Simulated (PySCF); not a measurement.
Run report: GeH₃BrF (charge −1), spin–spin coupling calculation

GeH₃BrF, charge −1, computed with B3LYP/pcJ-1 Br:pcSseg-1 Ge:pcSseg-1 indirect spin-spin coupling, non-relativistic, gas phase (PySCF 2.14.0).

The geometry comes from this level: PBE0-D3(BJ)/def2-TZVPD.

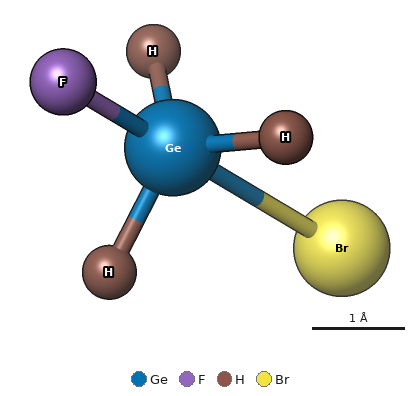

Figure 1. The structure as given in the input (ball-and-stick view, seen at a tilt). Sticks mark near contacts. Bond lengths as drawn: Br–Ge 2.83 Å, F–Ge 1.84 Å and Ge–H 1.53 Å.

**Input file**
```
{"job": {"kind": "j", "xc": "B3LYP", "basis": "pcJ-1"}, "charge": -1, "multiplicity": 1, "parts": [{"atoms": "0-4", "charge": 0, "multiplicity": 1}, {"atoms": "5-5", "charge": -1, "multiplicity": 1}]}
Ge    -0.439094     0.161405     0.003144
F      1.201062    -0.673994    -0.003816
H     -1.216028    -0.988596    -0.640773
H     -0.025275     1.347929    -0.869903
H     -0.524713     0.355525     1.518394
Br    -2.957767     1.451303     0.013693
```

The first line tells a small driver script what to run in PySCF; the rest is the geometry in Å.

Command:
```bash
OMP_NUM_THREADS=1 python <driver script> task.json out
```

**The program's output**
```
coarse grid: 27464 points
cycle   1  E = -4752.3908061956  dE = -2.062e+00  |g| = 1.312e+00  |ddm| = 2.017e+00
cycle   2  E = -4752.1710046616  dE =  2.198e-01  |g| = 1.677e+00  |ddm| = 1.789e+00
cycle   3  E = -4752.5083611285  dE = -3.374e-01  |g| = 3.775e-01  |ddm| = 1.257e+00
cycle   4  E = -4752.5275956996  dE = -1.923e-02  |g| = 9.734e-02  |ddm| = 2.367e-01
cycle   5  E = -4752.5284544720  dE = -8.588e-04  |g| = 2.256e-02  |ddm| = 6.561e-02
cycle   6  E = -4752.5285002954  dE = -4.582e-05  |g| = 2.723e-03  |ddm| = 1.457e-02
cycle   7  E = -4752.5285012199  dE = -9.245e-07  |g| = 8.089e-04  |ddm| = 2.612e-03
final grid: 53832 points
cycle   8  E = -4752.5284656926  dE = -2.498e-08  |g| = 1.053e-03  |ddm| = 2.134e-03
cycle   9  E = -4752.5284655542  dE =  1.384e-07  |g| = 1.464e-03  |ddm| = 2.371e-03
cycle  10  E = -4752.5284659135  dE = -3.593e-07  |g| = 1.951e-04  |ddm| = 1.194e-03
cycle  11  E = -4752.5284659194  dE = -5.895e-09  |g| = 2.327e-05  |ddm| = 1.554e-04
cycle  12  E = -4752.5284659194  dE = -5.639e-11  |g| = 4.606e-06  |ddm| = 1.604e-05
converged SCF energy = -4752.5284659194

Indirect spin-spin couplings (Hz)
  i      j    bonds     total        FC       PSO       DSO        SD
  1 F    2 H    2     65.842    68.024    -0.287    -1.052    -0.843
  1 F    3 H    2     66.241    68.427    -0.298    -1.044    -0.844
  1 F    4 H    2     65.949    68.134    -0.277    -1.062    -0.846
  2 H    3 H    2     20.266    24.332     1.363    -5.469     0.040
  2 H    4 H    2     20.436    24.532     1.373    -5.509     0.040
  3 H    4 H    2     20.284    24.363     1.367    -5.486     0.040

== part 1 alone, relaxed ==
coarse grid: 20136 points
cycle   1  E = -2178.4018208224  dE = -7.100e-01  |g| = 1.096e+00  |ddm| = 1.883e+00
cycle   2  E = -2178.1648428749  dE =  2.370e-01  |g| = 1.654e+00  |ddm| = 1.397e+00
cycle   3  E = -2178.4973708380  dE = -3.325e-01  |g| = 2.872e-01  |ddm| = 1.044e+00
cycle   4  E = -2178.5082597763  dE = -1.089e-02  |g| = 6.468e-02  |ddm| = 1.613e-01
cycle   5  E = -2178.5086168057  dE = -3.570e-04  |g| = 5.724e-03  |ddm| = 3.283e-02
cycle   6  E = -2178.5086213133  dE = -4.508e-06  |g| = 7.691e-04  |ddm| = 5.218e-03
final grid: 40760 points
cycle   7  E = -2178.5086256598  dE =  4.929e-09  |g| = 1.077e-03  |ddm| = 1.551e-03
cycle   8  E = -2178.5086255036  dE =  1.561e-07  |g| = 1.577e-03  |ddm| = 1.485e-03
cycle   9  E = -2178.5086258006  dE = -2.970e-07  |g| = 1.736e-04  |ddm| = 8.119e-04
cycle  10  E = -2178.5086258046  dE = -3.981e-09  |g| = 1.617e-05  |ddm| = 1.028e-04
cycle  11  E = -2178.5086258047  dE = -8.731e-11  |g| = 9.687e-07  |ddm| = 2.390e-05
converged SCF energy = -2178.5086258047

Indirect spin-spin couplings (Hz)
  i      j    bonds     total        FC       PSO       DSO        SD
  1 F    2 H    2     35.183    37.010     2.335    -2.915    -1.247
  1 F    3 H    2     35.251    37.078     2.332    -2.912    -1.247
  1 F    4 H    2     35.184    37.011     2.335    -2.915    -1.247
  2 H    3 H    2     28.292    31.960     1.329    -5.057     0.060
  2 H    4 H    2     28.300    31.966     1.329    -5.055     0.060
  3 H    4 H    2     28.294    31.962     1.329    -5.058     0.060
```

**Key numbers**

| quantity | value |
| --- | --- |
| outcome | converged |
| total energy | −4752.528466 hartree |
| HOMO | −1.50 eV |
| LUMO | 4.70 eV |
| hardware | 1 CPU thread, shared host |
| wall time | 11 s |
| peak memory | 0.88 GiB |

Spin–orbit coupling is left out, which matters for the heavy atoms.

Hardware used: one thread of AMD EPYC 9R45. The machine was shared with other jobs.
